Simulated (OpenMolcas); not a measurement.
# AlGeNH4O (SMILES [NH2][GeH]1[O][AlH]1), step by step

Wanted: a series of 12 runs (HF/6-31G*, CASSCF(6,5)/6-31G*, MC-PDFT[ftLSDA](6,5)/6-31G*, CASPT2[IPEA 0](6,5)/6-31G*, MC-PDFT[tPBE](6,5)/6-31G*, CASPT2[IPEA 0](5,5)/6-31G*, RASPT2(6,9)/6-31G*, MC-PDFT[tOPBE](6,5)/6-31G*) of AlGeH4NO. 

The calculation is run with OpenMolcas 26.06.

1 further run of the same task is left out (it didn't finish).

## (1) The molecule

The species is AlGeNH4O (8 atoms), meant as a singlet with charge 0. SMILES: `[NH2][GeH]1[O][AlH]1`. Geometry: relaxed at PBE0-D4/def2-TZVP. This is one conformer, not always the lowest.

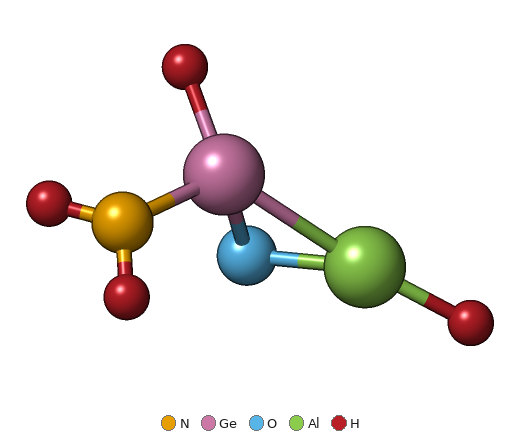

Viewed from a chosen angle; nitrogen amber, germanium pink, oxygen blue, aluminium green, hydrogen red.

## (2) The energy at HF/6-31G(d) (RICD fitting, Cartesian functions) (run 1)

step1.inp reads:

```
&gateway
coord
8
bohr
N     -1.89104893     2.51409164     0.97207512
Ge     0.45183352     0.00018897     1.18466931
O      2.22515251    -0.65384524    -1.85854564
Al     0.81541682    -3.50903244    -1.45338836
H     -1.25213253     4.30177255     1.15632342
H     -3.17870831     2.40221985    -0.42726708
H      2.33929197     0.96735080     3.18494441
H      0.66461668    -6.13046052    -2.86406891
basis=6-31G*
group=NoSym
ricd
&seward
&scf
prorbitals=1 2
```

Command:

```console
$ export MOLCAS_MEM=1860
$ pymolcas step1.inp > step1.log
```

The log of the run, shortened:

```text
--- Start Module: gateway ---
[...]
--- Stop Module: gateway /rc=_RC_ALL_IS_WELL_ ---
[...]
--- Start Module: seward ---
[...]
      Basis functions           92
--- Stop Module: seward /rc=_RC_ALL_IS_WELL_ ---
--- Start Module: scf ---
[...]
       Convergence after  13 Iterations
[...]
::    Total SCF energy                              -2448.6304705193
[...]
      Total spin, S                                     0.0000000000
[...]
      Total electronic charge=   64.000000
      Total            charge=   -0.000000
[...]
      Dipole Moment (debye):
      Origin of the operator (angstrom)=    0.2474   -0.2681    0.1306
                   X= -1.2968E+00               Y= -1.2898E+00               Z=  8.5272E-02           Total=  1.8310E+00
      Quadrupole Moment (debye*angstrom):
[...]
--- Stop Module: scf /rc=_RC_ALL_IS_WELL_ ---
[...]
```

Wall time 4.2 s (1 thread of Intel Xeon 6975P-C (Granite Rapids), shared host); peak memory 0.11 GiB.

## (3) The excited states at CASSCF(6,5)/6-31G(d) (RICD fitting, Cartesian functions, 4 states averaged) (run 2)

step2.inp reads:

```
&GATEWAY
Coord
8
bohr
N     -1.89104893     2.51409164     0.97207512
Ge     0.45183352     0.00018897     1.18466931
O      2.22515251    -0.65384524    -1.85854564
Al     0.81541682    -3.50903244    -1.45338836
H     -1.25213253     4.30177255     1.15632342
H     -3.17870831     2.40221985    -0.42726708
H      2.33929197     0.96735080     3.18494441
H      0.66461668    -6.13046052    -2.86406891
Basis=6-31G*
Group=NoSym
RICD
&SEWARD
&RASSCF
FileOrb=$CurrDir/step1.ScfOrb
Spin=1
Nactel=6 0 0
Inactive=29
Ras2=5
CIRoot=4 4 1
OrbListing=NoCore
OrbAppear=Compact
```

Command:

```console
$ export MOLCAS_MEM=1860
$ pymolcas step2.inp > step2.log
```

The log of the run:

```text
--- Start Module: gateway ---

                                              &GATEWAY

                       available to each process: 1.9 GB of memory, 1 thread

++    Symmetry information:
      ---------------------

                    Character Table for C1

                             E
                    a        1  x, y, xy, Rz, z, xz, Ry, yz, Rx, I
--

++    Basis set information:
      ----------------------

      Basis set label: N.6-31G**....

      Electronic valence basis set:
      ------------------
      Associated Effective Charge   7.000000 au
      Associated Actual Charge      7.000000 au
      Nuclear Model: Point charge

      Shell  nPrim  nBasis  Cartesian Spherical Contaminant
         s      10       3        X
         p       4       2        X
         d       1       1        X

      Basis set label: GE.6-31G**....

      Electronic valence basis set:
      ------------------
      Associated Effective Charge  32.000000 au
      Associated Actual Charge     32.000000 au
      Nuclear Model: Point charge

      Shell  nPrim  nBasis  Cartesian Spherical Contaminant
         s      22       5        X
         p      16       4        X
         d       5       3        X

      Basis set label: O.6-31G**....

      Electronic valence basis set:
      ------------------
      Associated Effective Charge   8.000000 au
      Associated Actual Charge      8.000000 au
      Nuclear Model: Point charge

      Shell  nPrim  nBasis  Cartesian Spherical Contaminant
         s      10       3        X
         p       4       2        X
         d       1       1        X

      Basis set label: AL.6-31G**....

      Electronic valence basis set:
      ------------------
      Associated Effective Charge  13.000000 au
      Associated Actual Charge     13.000000 au
      Nuclear Model: Point charge

      Shell  nPrim  nBasis  Cartesian Spherical Contaminant
         s      16       4        X
         p      10       3        X
         d       1       1        X

      Basis set label: H.6-31G....

      Electronic valence basis set:
      ------------------
      Associated Effective Charge   1.000000 au
      Associated Actual Charge      1.000000 au
      Nuclear Model: Point charge

      Shell  nPrim  nBasis  Cartesian Spherical Contaminant
         s       4       2        X
--

++    Molecular structure info:
      -------------------------

                    ************************************************
                    **** Cartesian Coordinates / bohr, angstrom ****
                    ************************************************

     Center  Label                x              y              z                     x              y              z
        1      N1              -1.891049       2.514092       0.972075             -1.000700       1.330400       0.514400
        2      GE2              0.451834       0.000189       1.184669              0.239100       0.000100       0.626900
        3      O3               2.225153      -0.653845      -1.858546              1.177500      -0.346000      -0.983500
[... 4 lines of this table left out ...]
        8      H8               0.664617      -6.130461      -2.864069              0.351700      -3.244100      -1.515600

                    ***************************************
                    *    InterNuclear Distances / bohr    *
                    ***************************************

               1 N1            2 GE2           3 O3            4 AL4           5 H5            6 H6
    1 N1       0.000000
    2 GE2      3.442964        0.000000
    3 O3       5.915349        3.582398        0.000000
    4 AL4      7.034618        4.405244        3.209922        0.000000
    5 H5       1.907345        4.626870        6.763068        8.490820        0.000000
    6 H6       1.904925        4.642082        6.371013        7.207556        3.134925        0.000000
    7 H7       5.018464        2.915305        5.298877        6.623770        5.303961        6.749463
    8 H8       9.796719        7.349995        5.782704        2.980712       11.343234        9.670356

               7 H7            8 H8
    7 H7       0.000000
    8 H8       9.474916        0.000000

                    *******************************************
                    *    InterNuclear Distances / angstrom    *
                    *******************************************

               1 N1            2 GE2           3 O3            4 AL4           5 H5            6 H6
    1 N1       0.000000
    2 GE2      1.821938        0.000000
    3 O3       3.130268        1.895724        0.000000
    4 AL4      3.722560        2.331155        1.698618        0.000000
    5 H5       1.009323        2.448434        3.578862        4.493149        0.000000
    6 H6       1.008043        2.456484        3.371395        3.814074        1.658931        0.000000
    7 H7       2.655657        1.542713        2.804045        3.505148        2.806735        3.571662
    8 H8       5.184201        3.889450        3.060075        1.577325        6.002581        5.117332

               7 H7            8 H8
    7 H7       0.000000
    8 H8       5.013909        0.000000

                    **************************************
                    *    Valence Bond Angles / degree    *
                    **************************************
                          Atom centers                 Phi
                      5 H5       1 N1       6 H6       110.64
--

            Nuclear Potential Energy            340.29335048 au

--- Stop Module: gateway /rc=_RC_ALL_IS_WELL_ ---
--- Module gateway spent 2 seconds ---

[... 50 lines left out ...]
      Nuclear repulsion energy =  340.29335048
[... 40 lines left out ...]
      weights                                0.250 0.250 0.250 0.250
[... 27 lines left out ...]
                                         RASSCF iterations: Energy and convergence statistics
[... 10 lines left out ...]
      Convergence after 37 iterations
[... 7 lines left out ...]
      Note: transformation to natural orbitals
[... 2 lines left out ...]
      printout of CI-coefficients larger than  0.05 for root  1
      energy=   -2448.618725
      conf/sym  11111     Coeff  Weight
[... 7 lines left out ...]
      printout of CI-coefficients larger than  0.05 for root  2
      energy=   -2448.492862
      conf/sym  11111     Coeff  Weight
[... 6 lines left out ...]
      printout of CI-coefficients larger than  0.05 for root  3
      energy=   -2448.458514
      conf/sym  11111     Coeff  Weight
[... 6 lines left out ...]
      printout of CI-coefficients larger than  0.05 for root  4
      energy=   -2448.422745
      conf/sym  11111     Coeff  Weight
[... 8 lines left out ...]
      Natural orbitals and occupation numbers for root  1
[... 2 lines left out ...]
      Natural orbitals and occupation numbers for root  2
[... 2 lines left out ...]
      Natural orbitals and occupation numbers for root  3
[... 2 lines left out ...]
      Natural orbitals and occupation numbers for root  4
[... 3 lines left out ...]
      *                                                    Final results                                                     *
[... 2 lines left out ...]
++    Final optimization conditions:
[... 3 lines left out ...]
      RASSCF energy for state  4                  -2448.42274486
[... 9 lines left out ...]
      Final state energy(ies):
[... 2 lines left out ...]
::    RASSCF root number  1 Total energy:  -2448.61872485
::    RASSCF root number  2 Total energy:  -2448.49286229
::    RASSCF root number  3 Total energy:  -2448.45851352
::    RASSCF root number  4 Total energy:  -2448.42274486
[... 48 lines left out ...]
      Von Neumann Entropy (Root   1) =  0.29805
[... 17 lines left out ...]
      Total electronic charge=   64.000000

      Total            charge=   -0.000000
--

      Expectation values of various properties for root number:  1
      -----------------------------------------------------------

++    Molecular properties:
      ---------------------

      Charge (e):
                      =   -0.0000
      Dipole Moment (debye):
      Origin of the operator (angstrom)=    0.2474   -0.2681    0.1306
                   X= -1.6897E+00               Y= -2.8812E-01               Z=  1.1131E+00           Total=  2.0438E+00
      Quadrupole Moment (debye*angstrom):
      Origin of the operator (angstrom)=    0.2474   -0.2681    0.1306
                  XX= -4.3741E+01              XY= -9.3934E-01              XZ=  4.7203E+00              YY= -3.8112E+01
                  YZ= -7.7549E-01              ZZ= -4.4611E+01
      In traceless form (debye*angstrom)
                  XX= -2.3797E+00              XY= -1.4090E+00              XZ=  7.0804E+00              YY=  6.0640E+00
                  YZ= -1.1632E+00              ZZ= -3.6843E+00
--

      Von Neumann Entropy (Root   2) =  1.10839

      Mulliken population analysis for root number:  2
      -----------------------------------------------

++    Molecular charges:
      ------------------

      Mulliken charges per centre and basis function type
      ---------------------------------------------------

                N1      GE2     O3      AL4     H5      H6      H7      H8
      1s       1.9954  1.9996  1.9957  1.9991  0.4904  0.4920  0.4736  0.4509
      2s       0.7528  1.9965  0.9251  1.9996  0.0000  0.0000  0.0000  0.0000
      2px      0.8087  1.9998  0.9391  1.9921  0.0000  0.0000  0.0000  0.0000
[... 28 lines of this table left out ...]
      N-E     -0.9811  0.6049 -0.5770  0.3051  0.3717  0.3685 -0.0281 -0.0640

      Total electronic charge=   64.000000

      Total            charge=   -0.000000
--

      Expectation values of various properties for root number:  2
      -----------------------------------------------------------

++    Molecular properties:
      ---------------------

      Charge (e):
                      =   -0.0000
      Dipole Moment (debye):
      Origin of the operator (angstrom)=    0.2474   -0.2681    0.1306
                   X= -8.5308E-01               Y=  1.8078E+00               Z=  1.4632E+00           Total=  2.4772E+00
      Quadrupole Moment (debye*angstrom):
      Origin of the operator (angstrom)=    0.2474   -0.2681    0.1306
                  XX= -4.5514E+01              XY=  8.1649E-01              XZ=  9.9033E-01              YY= -4.2988E+01
                  YZ= -3.4248E+00              ZZ= -4.6087E+01
      In traceless form (debye*angstrom)
                  XX= -9.7622E-01              XY=  1.2247E+00              XZ=  1.4855E+00              YY=  2.8122E+00
                  YZ= -5.1372E+00              ZZ= -1.8360E+00
--

      Von Neumann Entropy (Root   3) =  1.22434

      Mulliken population analysis for root number:  3
      -----------------------------------------------

++    Molecular charges:
      ------------------

      Mulliken charges per centre and basis function type
      ---------------------------------------------------

                N1      GE2     O3      AL4     H5      H6      H7      H8
      1s       1.9954  1.9996  1.9957  1.9992  0.4917  0.4920  0.4764  0.4831
      2s       0.7537  1.9965  0.9258  1.9998  0.0000  0.0000  0.0000  0.0000
      2px      0.8080  1.9998  0.8864  1.9910  0.0000  0.0000  0.0000  0.0000
[... 28 lines of this table left out ...]
      N-E     -0.9905  0.6239 -0.5543  0.3609  0.3700  0.3688 -0.0384 -0.1403

      Total electronic charge=   64.000000

      Total            charge=   -0.000000
--

      Expectation values of various properties for root number:  3
      -----------------------------------------------------------

++    Molecular properties:
      ---------------------

      Charge (e):
                      =   -0.0000
      Dipole Moment (debye):
      Origin of the operator (angstrom)=    0.2474   -0.2681    0.1306
                   X=  7.8917E-02               Y=  1.9455E+00               Z= -7.6619E-01           Total=  2.0924E+00
      Quadrupole Moment (debye*angstrom):
      Origin of the operator (angstrom)=    0.2474   -0.2681    0.1306
                  XX= -4.3364E+01              XY= -1.9338E+00              XZ=  2.9695E+00              YY= -4.7969E+01
                  YZ= -4.0147E+00              ZZ= -4.5490E+01
      In traceless form (debye*angstrom)
                  XX=  3.3650E+00              XY= -2.9008E+00              XZ=  4.4542E+00              YY= -3.5414E+00
                  YZ= -6.0221E+00              ZZ=  1.7640E-01
--

      Von Neumann Entropy (Root   4) =  1.20006

      Mulliken population analysis for root number:  4
      -----------------------------------------------

++    Molecular charges:
      ------------------

      Mulliken charges per centre and basis function type
      ---------------------------------------------------

                N1      GE2     O3      AL4     H5      H6      H7      H8
      1s       1.9954  1.9996  1.9957  1.9992  0.4922  0.4920  0.4753  0.4868
      2s       0.7532  1.9965  0.9271  1.9999  0.0000  0.0000  0.0000  0.0000
      2px      0.8035  1.9998  0.8059  1.9909  0.0000  0.0000  0.0000  0.0000
[... 28 lines of this table left out ...]
      N-E     -0.9824  0.5999 -0.3374  0.1616  0.3697  0.3692 -0.0351 -0.1456

      Total electronic charge=   64.000000

      Total            charge=   -0.000000
--

      Expectation values of various properties for root number:  4
      -----------------------------------------------------------

++    Molecular properties:
      ---------------------

      Charge (e):
                      =   -0.0000
      Dipole Moment (debye):
      Origin of the operator (angstrom)=    0.2474   -0.2681    0.1306
                   X=  1.7273E+00               Y=  3.2346E+00               Z= -2.1494E+00           Total=  4.2504E+00
      Quadrupole Moment (debye*angstrom):
      Origin of the operator (angstrom)=    0.2474   -0.2681    0.1306
                  XX= -4.3069E+01              XY= -3.9238E+00              XZ=  2.8206E+00              YY= -5.0221E+01
                  YZ= -3.6244E+00              ZZ= -4.5054E+01
      In traceless form (debye*angstrom)
                  XX=  4.5688E+00              XY= -5.8857E+00              XZ=  4.2309E+00              YY= -6.1596E+00
                  YZ= -5.4366E+00              ZZ=  1.5908E+00
--

      Average orbitals are written to the RASORB file
      Natural orbitals for root   1 are written to the RASORB.1 file
      Natural orbitals for root   2 are written to the RASORB.2 file
      Natural orbitals for root   3 are written to the RASORB.3 file
      Natural orbitals for root   4 are written to the RASORB.4 file
      Spin density orbitals for root   1 are written to the SPDORB.1 file
      Spin density orbitals for root   2 are written to the SPDORB.2 file
      Spin density orbitals for root   3 are written to the SPDORB.3 file
      Spin density orbitals for root   4 are written to the SPDORB.4 file

--- Stop Module: rasscf /rc=_RC_ALL_IS_WELL_ ---
           step2.RasOrb.4 step2.rasscf.h5 step2.SpdOrb.1 step2.SpdOrb.2 step2.SpdOrb.3 step2.SpdOrb.4 xmldump
--- Module rasscf spent 5 seconds ---

.##################.
.# Happy landing! #.
.##################.

    Timing: Wall=8.77 User=8.13 System=0.56
```

Wall time 9 s (1 thread of Intel Xeon 6975P-C (Granite Rapids), shared host); peak memory 0.11 GiB.

The roots found:

```
excited state  energy (eV)
            1        3.425
            2        4.360
            3        5.333
```

Runs 3 to 5 aren't shown in full; the table further down has their settings and results.

## (4) The vertical excitations at MC-PDFT[tPBE](6,5)/6-31G(d) (RICD fitting, Cartesian functions, 4 states averaged) (run 6)

step6.inp reads:

```
* AlGeH4NO MC-PDFT
&GATEWAY
COORD
8
bohr
N     -1.89104893     2.51409164     0.97207512
Ge     0.45183352     0.00018897     1.18466931
O      2.22515251    -0.65384524    -1.85854564
Al     0.81541682    -3.50903244    -1.45338836
H     -1.25213253     4.30177255     1.15632342
H     -3.17870831     2.40221985    -0.42726708
H      2.33929197     0.96735080     3.18494441
H      0.66461668    -6.13046052    -2.86406891
BASIS=6-31G*
GROUP=NoSym
RICD
&SEWARD
GRIDINPUT
Grid=UltraFine
End of Grid
&RASSCF
FILEORB=$CurrDir/step2.RasOrb
SPIN=1
NACTEL=6 0 0
INACTIVE=29
RAS2=5
CIROOT=4 4 1
ORBLISTING=NoCore
ORBAPPEAR=Compact
XMSI
&MCPDFT
KSDFT=T:PBE
MSPDFT
```

Command:

```console
$ export MOLCAS_MEM=1860
$ pymolcas step6.inp > step6.log
```

The log of the run, shortened:

```text
--- Start Module: gateway ---
[...]
--- Stop Module: gateway /rc=_RC_ALL_IS_WELL_ ---
[...]
      Basis functions           92
[...]
--- Start Module: rasscf ---
[...]
      Number of active orbitals                  5
[...]
      Spin quantum number                      0.0
[...]
      Active orbitals                            5
[...]
      Number of CSFs                            50
[...]
      Number of root(s) required                 4
[...]
      Convergence after  4 iterations
[...]
      printout of CI-coefficients larger than  0.05 for root  1
      energy=   -2448.618615
      conf/sym  11111     Coeff  Weight
             1  22200  -0.93119 0.86711
             4  22u0d   0.10272 0.01055
             6  22002   0.05096 0.00260
            13  2ud02   0.06077 0.00369
            15  u22d0  -0.30264 0.09159
            35  02220   0.12922 0.01670
[...]
      Natural orbitals and occupation numbers for root  1
      sym 1:   1.937496   1.999577   1.975877   0.064994   0.022056
      Natural orbitals and occupation numbers for root  2
      sym 1:   1.986782   1.974263   1.109766   0.909676   0.019513
      Natural orbitals and occupation numbers for root  3
      sym 1:   1.960994   1.979315   1.096212   0.058089   0.905390
      Natural orbitals and occupation numbers for root  4
      sym 1:   1.012341   1.966073   1.991213   0.063516   0.966856
      ************************************************************************************************************************
      *                                                    Final results                                                     *
[...]
::    RASSCF root number  1 Total energy:  -2448.61861488
::    RASSCF root number  2 Total energy:  -2448.48906484
[...]
      Total electronic charge=   64.000000
      Total            charge=   -0.000000
[...]
      Dipole Moment (debye):
      Origin of the operator (angstrom)=    0.2474   -0.2681    0.1306
                   X=  1.8097E+00               Y=  3.2197E+00               Z= -2.0920E+00           Total=  4.2448E+00
      Quadrupole Moment (debye*angstrom):
[...]
--- Stop Module: rasscf /rc=_RC_ALL_IS_WELL_ ---
[...]
--- Start Module: mcpdft ---
[...]
::    MSPDFT root number  1 Total energy:  -2450.87180411
::    MSPDFT root number  2 Total energy:  -2450.74428862
::    MSPDFT root number  3 Total energy:  -2450.72223301
::    MSPDFT root number  4 Total energy:  -2450.64712510
[...]
--- Stop Module: mcpdft /rc=_RC_ALL_IS_WELL_ ---
[...]
```

Run time: 14 s. Hardware: 1 thread of Intel Xeon 6975P-C (Granite Rapids), shared host; peak memory 0.11 GiB.

The roots found:

```
excited state  energy (eV)
            1        3.470
            2        4.070
            3        6.114
```

Runs 7 to 11 aren't shown in full; the table further down has their settings and results.

[end of part 1 of 2]
